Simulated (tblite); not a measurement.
**C$_{4}$H$_{5}$FO$_{3}$: saddle-point search**

The run: saddle-point search of C$_{4}$H$_{5}$FO$_{3}$. Method and program: GFN2-xTB saddle search (eigenvector following) and harmonic vibrations, gas phase (tblite 0.8.0).

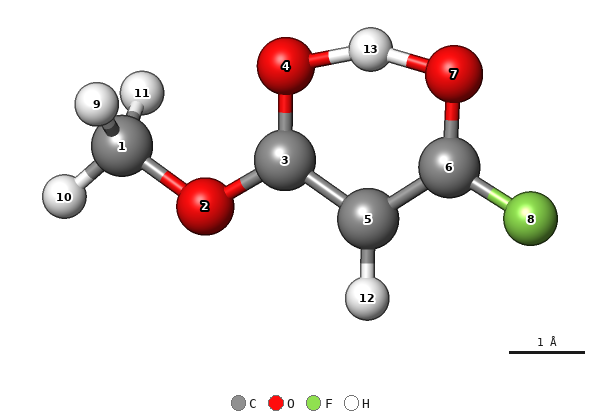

Fig. 1: The starting structure (ball-and-stick view, seen at a tilt; atoms are numbered from 1 in the order of the input). Bond lengths as drawn: C–C 1.38 to 1.41 Å, C–F 1.34 Å, C–H 1.07 to 1.09 Å, C–O 1.26 to 1.42 Å and H–O 1.23 to 1.24 Å.

Input:
```
{"job": {"xc": "GFN2-xTB", "basis": "xTB", "kind": "saddle"}, "charge": 0, "multiplicity": 1}
C     -2.373178     0.052549     0.015752
O     -1.176873    -0.314585     0.692055
C     -0.042101    -0.042618     0.076788
O     -0.040547     0.512210    -1.063861
C      1.157691    -0.388326     0.734761
C      2.314577    -0.081832     0.055310
O      2.369722     0.465120    -1.077105
F      3.487120    -0.378276     0.625983
H     -2.391445     1.128573    -0.167204
H     -3.189435    -0.238979     0.671085
H     -2.442465    -0.467544    -0.941273
H      1.154985    -0.854211     1.699463
H      1.171949     0.607918    -1.321753
```

The first line tells a small driver script what to run in tblite; the rest is the geometry in Å.

Launched with:
```bash
OMP_NUM_THREADS=1 python <driver script> task.json out
```

Output:
```
step      E/eV     max force
  0    -763.00005   0.0543
  1    -763.00019   0.0020
lowest wavenumbers (cm-1): -1141.2 97.8 100.1 185.6 202.4 228.5
```

Trajectory as extended XYZ (Å, eV, eV/Å), 2 frames, from step=0 to step=1:
```
13
Properties=species:S:1:pos:R:3:forces:R:3 step=0 energy=-763.00005
C    -2.3732    0.0525    0.0158   -0.0040   0.0010  -0.0090
O    -1.1769   -0.3146    0.6921   -0.0070   0.0110   0.0020
C    -0.0421   -0.0426    0.0768    0.0000   0.0000   0.0130
O    -0.0405    0.5122   -1.0639   -0.0030  -0.0040  -0.0090
C     1.1577   -0.3883    0.7348   -0.0030  -0.0010   0.0010
C     2.3146   -0.0818    0.0553    0.0210   0.0020   0.0060
O     2.3697    0.4651   -1.0771    0.0450  -0.0100   0.0100
F     3.4871   -0.3783    0.6260    0.0200  -0.0060   0.0030
H    -2.3914    1.1286   -0.1672   -0.0100   0.0040   0.0090
H    -3.1894   -0.2390    0.6711    0.0050  -0.0010  -0.0020
H    -2.4425   -0.4675   -0.9413   -0.0160  -0.0110  -0.0050
H     1.1550   -0.8542    1.6995    0.0010  -0.0030   0.0000
H     1.1719    0.6079   -1.3218   -0.0480   0.0180  -0.0180
13
Properties=species:S:1:pos:R:3:forces:R:3 step=1 energy=-763.00019
C    -2.3767    0.0508    0.0161    0.0000   0.0010   0.0010
O    -1.1765   -0.3058    0.6917   -0.0010   0.0000  -0.0010
C    -0.0416   -0.0351    0.0752    0.0000   0.0000   0.0000
O    -0.0385    0.5175   -1.0652    0.0000   0.0000   0.0000
C     1.1580   -0.3844    0.7348    0.0010   0.0000   0.0000
C     2.3169   -0.0849    0.0567    0.0000   0.0000   0.0000
O     2.3747    0.4629   -1.0767    0.0000   0.0000   0.0000
F     3.4888   -0.3894    0.6245   -0.0010   0.0000   0.0000
H    -2.4060    1.1266   -0.1671    0.0000  -0.0020   0.0000
H    -3.1884   -0.2467    0.6744    0.0010   0.0000   0.0000
H    -2.4463   -0.4726   -0.9394    0.0000   0.0000   0.0000
H     1.1520   -0.8515    1.6990    0.0000   0.0000   0.0000
H     1.1835    0.6124   -1.3239    0.0000   0.0000   0.0000
```

Key numbers:

| quantity | value |
| --- | --- |
| outcome | converged |
| total energy | −763.0002 eV |
| point group | Cs |
| hardware | 1 CPU thread, shared host |
| wall time | 0.75 s |
| peak memory | 0.19 GiB |

Hardware: one thread of Arm Neoverse V2. The machine was shared with other jobs.
